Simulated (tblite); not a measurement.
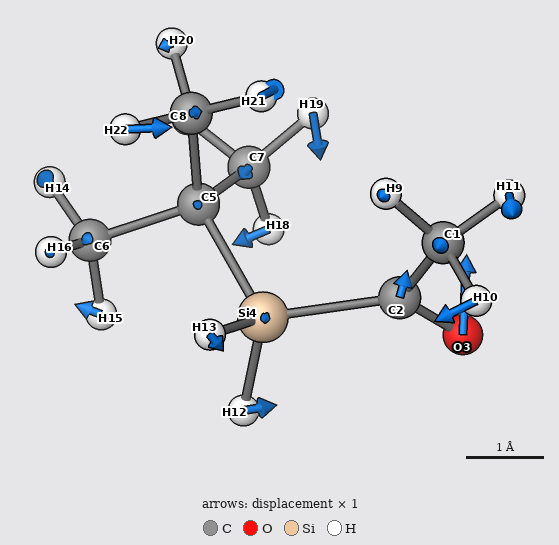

This is a relaxation of C6H14OSi. The starting structure is drawn; blue arrows show the displacements, at their true length. The two geometries are superimposed by the best rigid fit.

A ball-and-stick model, seen at a tilt.

The calculation used tblite, GFN2-xTB geometry optimisation, gas phase. 

Which element moves most?

Oxygen: up to 1.07 Å, against 0.74 Å for hydrogen.

What did the optimiser do to the structure, and how much energy did it gain?

The largest move after the best rigid fit is that of the O atom, 1.07 Å. Largest moves by element: O 1.07 Å, H 0.74 Å, C 0.38 Å, Si 0.13 Å. Near-neighbour distances that change, for instance: C–Si 1.822 → 1.926 Å, C–Si 1.855 → 1.921 Å, H–Si 1.502 → 1.463 Å, C–H 1.129 → 1.090 Å. Bond angles that change, for instance: C–C–Si 124.9° → 117.7°, C–C–H 104.2° → 110.9°, C–Si–C 113.5° → 106.9°. Among other motions, groups turn about C–C by about 40°, C–Si by about 25°, C–C by about 20°. The energy falls by 72.2 kJ/mol in 159 geometry steps.

The GFN2-xTB geometry optimisation behind this (22 atoms in its input) took 2.3 s on one thread of Arm Neoverse N1, with a peak memory of 0.18 GiB. The host was shared, so the time is rough.
